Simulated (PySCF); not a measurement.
## A study: F5Ta, SMILES `F[Ta](F)(F)(F)F`

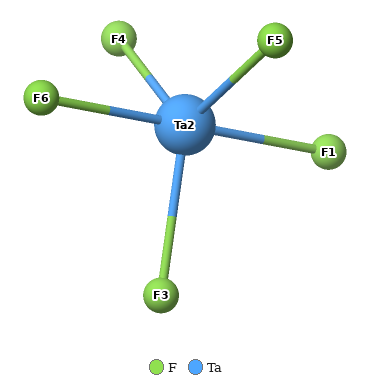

The molecule, with its atoms numbered as below. No frequency check shows the geometry to be a minimum.

Coordinates in Å:

```
F1       1.7958    0.0003   -0.0011
Ta2     -0.0001   -0.0001   -0.0001
F3      -0.0000   -1.7564   -0.4705
F4      -0.0011    1.2861   -1.2855
F5       0.0018    0.4708    1.7564
F6      -1.7957   -0.0001    0.0014
```

Part 1: Bonding charge

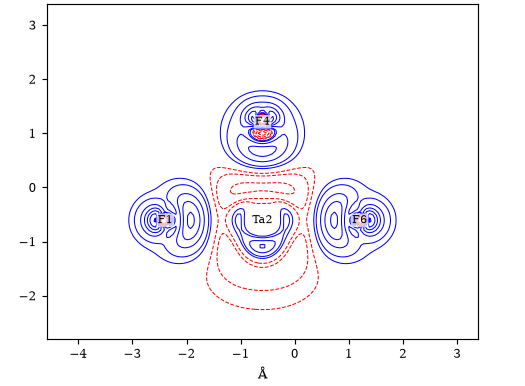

Deformation density (molecule less spherical, spin-averaged free atoms) in the plane of F1, Ta2, F4 and F6; contours at ±0.05 to ±0.8 e/Å³; solid blue lines: gain, dashed red lines: loss.

Level of theory: ωB97X/def2-TZVP (PySCF), at a geometry from GFN2-xTB. Core potentials replace the inner electrons of Ta; spin–orbit coupling isn't included. This is a single-reference result, which may miss multireference character in this system.

**Describe the bonding that the map shows.**

Ta2–F6 and F1–Ta2: +0.05 e/Å³ at the bond critical point (bond length 1.80 Å, Mayer order 1.1); up to 0.6 Å beside the axis the gain reaches +0.32 e/Å³. Ta2–F4: +0.05 e/Å³ at the bond critical point (bond length 1.82 Å, Mayer order 1.1); up to 0.6 Å beside the axis the gain reaches +0.30 e/Å³. In all, 1.6 electrons gather in the regions of gain relative to the promolecule. A small or negative value marks a very polar bond, one between electron-rich atoms, whose free-atom densities already overlap strongly, a long bond to a heavier atom, or a closed-shell contact such as a hydrogen bond.

**Where do the Hirshfeld charges lie?**

The highest Hirshfeld charge is on Ta2 (+1.06 e), the lowest on F1 and F6 (−0.22 e).

```json
{"atom": "F1", "charge (e)": "−0.23"}
{"atom": "Ta2", "charge (e)": "+1.06"}
{"atom": "F3", "charge (e)": "−0.20"}
{"atom": "F4", "charge (e)": "−0.20"}
{"atom": "F5", "charge (e)": "−0.20"}
{"atom": "F6", "charge (e)": "−0.22"}
```

Part 2: Bond critical points

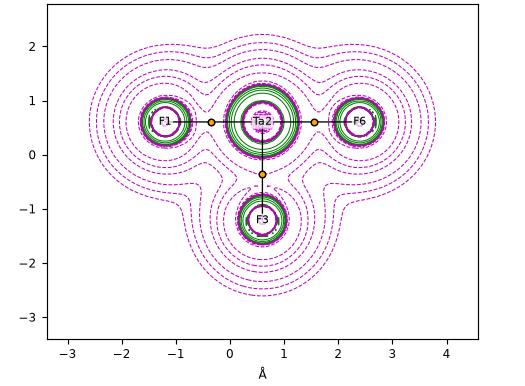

Negative Laplacian of the density (−∇²ρ) in the plane of F1, Ta2, F3 and F6 (solid green lines positive, dashed magenta lines negative, contours at ±0.02 to ±8 a.u.), with bond paths and bond critical points (dots).

**At which bond critical points in this plane is charge locally concentrated, and at which depleted?**

At none is it concentrated. Depleted (∇²ρ > 0): Ta2–F6 and F1–Ta2 (+0.97 a.u., H = −0.069); Ta2–F3 (+0.82 a.u., H = −0.064). A positive Laplacian with negative H is typical of metal–ligand bonds.

Part 3: Local ionisation energy

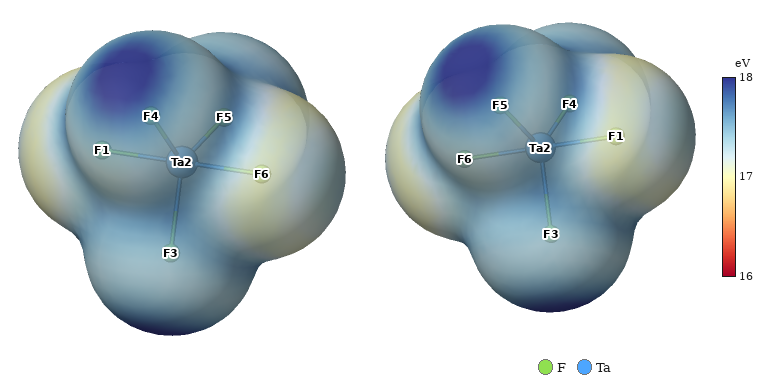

Average local ionisation energy on the surface of electron density 0.001 a.u. (back view left, front view right).

**Where are the most loosely bound electrons on this surface?**

The lowest value is 17.0 eV, 1.7 Å from F1, and at like points elsewhere. For comparison, the highest occupied orbital lies at −14.9 eV.

Part 4: In an electric field

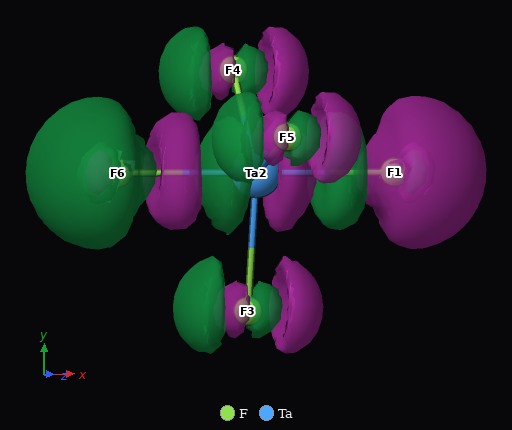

Change of the electron density in a uniform field of 0.21 V/Å, surfaces at ±0.0015 e/Å³ (green: gain, purple: loss).

Method: ωB97X/def2-TZVP; geometry: GFN2-xTB; program: PySCF. Core potentials replace the inner electrons of Ta; spin–orbit coupling isn't included. This is a single-reference result, which may miss multireference character in this system. A basis without diffuse functions makes polarisabilities too small.

**Along which Cartesian direction does the field point?**

Along +x: electrons gather on the −x side, against the field.

**What dipole is induced, and what polarisability does it imply?**

The induced dipole is 0.36 D (along the field); α along this axis, from the fields in both directions, is 35 bohr³ (5.3 Å³).

**Which atoms gain and lose the most charge?**

Electrons gather most on F6 (Hirshfeld charge changes by −0.011 e) and leave F1 most (+0.011 e); 0.034 electrons are displaced in all.

The PySCF runs shown took 16 s and 36 s on 1 thread of Intel(R) Xeon(R) Platinum 8375C CPU @ 2.90GHz (Ice Lake) (shared host).
